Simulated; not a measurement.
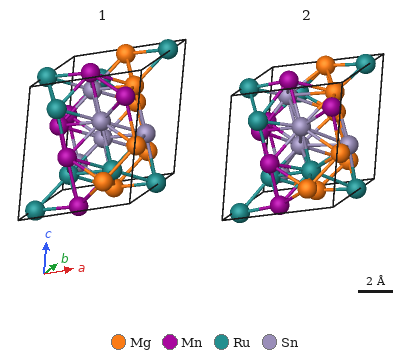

Two geometries of a crystal of MgMnSnRu (a generated structure, set up in P1) (coarse preliminary run), drawn at one scale. One is the start of a relaxation, the other its converged end. Style: ball-and-stick. Shown: the cell of the calculation, slightly off an axis.

Method: DFT PBE, scalar-relativistic, plane waves, PAW. Settings: plane-wave cutoff 420 eV; k-point mesh 2 × 2 × 2; occupations gaussian; smearing width 0.1 eV; mesh shifted by (0.5, 0.5, 0.5); collinear spin; cell and atoms relaxed; force threshold 0.04 eV/Å; at most 50 steps.

**Which geometry has the lower energy?**

Structure 2 is the relaxed one. Case: elements placed on the hcp lattice at random. The largest move relative to the cell is that of a Sn atom, 0.41 Å along [−3 1 2]. Largest moves by element: Sn 0.41 Å, Mn 0.41 Å, Mg 0.37 Å, Ru 0.31 Å. The volume changes by −8.6 %, with a 7.117 → 7.090 Å (−0.4 %), b 7.117 → 6.904 Å (−3.0 %), c 7.986 → 7.451 Å (−6.7 %), α 76.1° → 76.9°, β 76.1° → 78.6°, γ 85.5° → 87.7°. Near-neighbour distances that change, for instance: Mn–Mn 2.944 → 3.699 Å, Mg–Sn 2.948 → 3.477 Å, Mn–Ru 2.996 → 2.526 Å, Sn–Sn 2.951 → 3.404 Å. The space group stays P1 (No. 1). The energy falls by 222 meV per atom in 6 accepted moves (7 points after the start). Largest force component: 1.9 eV/Å at the start, 0.023 eV/Å at the end. Pressure: −8.23 GPa at the start and 0.02 GPa at the end. The SCF was repeated once at an unchanged geometry on a basis and grid sized afresh for the cell, which shifted the energy by 0.5 meV per atom at most. Cost: 2.5 min on 4 threads of Intel(R) Xeon(R) 6975P-C (Granite Rapids) (shared host), peak memory 1.8 GiB.

Limits of the set-up: the k-point mesh is coarse for a cell with partly filled bands.
